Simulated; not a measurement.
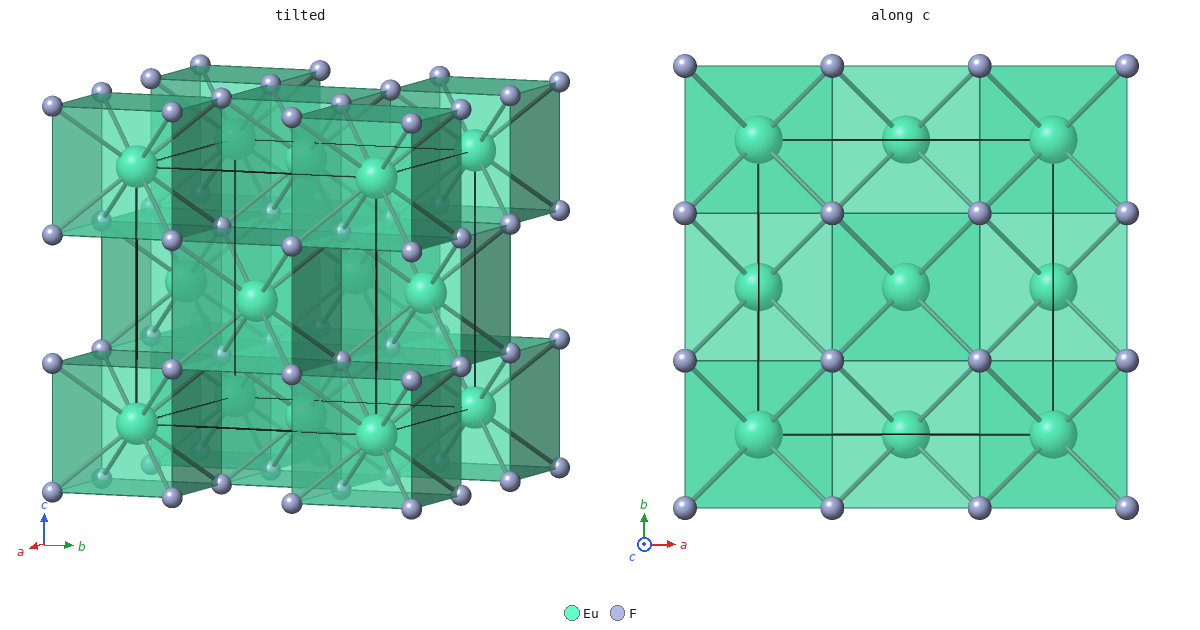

A polyhedral rendering, viewed slightly off an axis and along the c axis. Thin lines show the conventional unit cell, with boundary atoms drawn in all their periodic places. A few atoms beyond the faces are included.

The composition is EuF2.

### What is the name of this structure type?

Fluorite (CaF₂ type).

### What are the neighbours of Eu?

Each Eu has eight F in a cubic arrangement.

### What are the polyhedra, and do they share corners, edges or faces?

The polyhedra are EuF8 cubes; they share edges.

It goes back to a structure type known for this compound. Earlier steps of the study may have refined or changed the cell and positions. It was the input of a calculation with the program.

Run time: the PBEsol single point behind this (3 atoms in its input) took 4.5 s of wall time on 4 threads of Arm Neoverse V1, with a peak memory of 0.43 GiB. The host was shared with other jobs. The program was a development build.
